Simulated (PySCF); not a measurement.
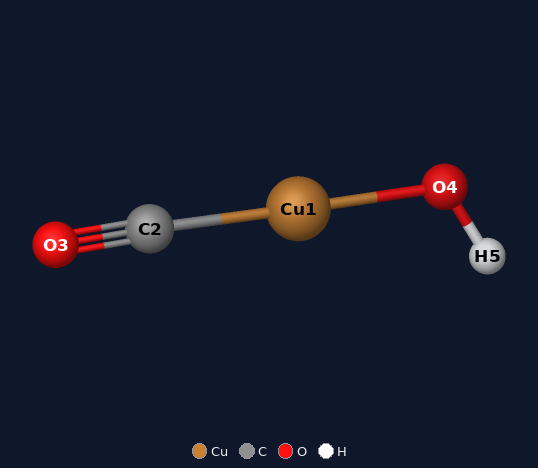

Charge 0, singlet. Computed geometry: PBE0-D3(BJ)/def2-SVP optimisation. No frequency run is at hand to confirm it as a minimum. Properties computed with PBE/pcJ-1 (pcSseg-1 on Cu) indirect spin-spin coupling, non-relativistic, gas phase (PySCF 2.14.0). Isotopes: 13C, 1H, 17O.

Give the spin–spin coupling constants of these pairs, with the number of bonds between them: C2/O3, O4/H5, C2/O4, O3/O4.

| pair | bonds apart | J (Hz) |
| --- | --- | --- |
| C2, O3 | 1 | 25.0 |
| O4, H5 | 1 | −61.3 |
| C2, O4 | 2 | −9.7 |
| O3, O4 | 3 | 7.3 |

Timing: the PBE/pcJ-1 Cu:pcSseg-1 indirect spin-spin coupling run behind this (5 atoms in its input) needed 23 s of wall time on one thread (processor not recorded).
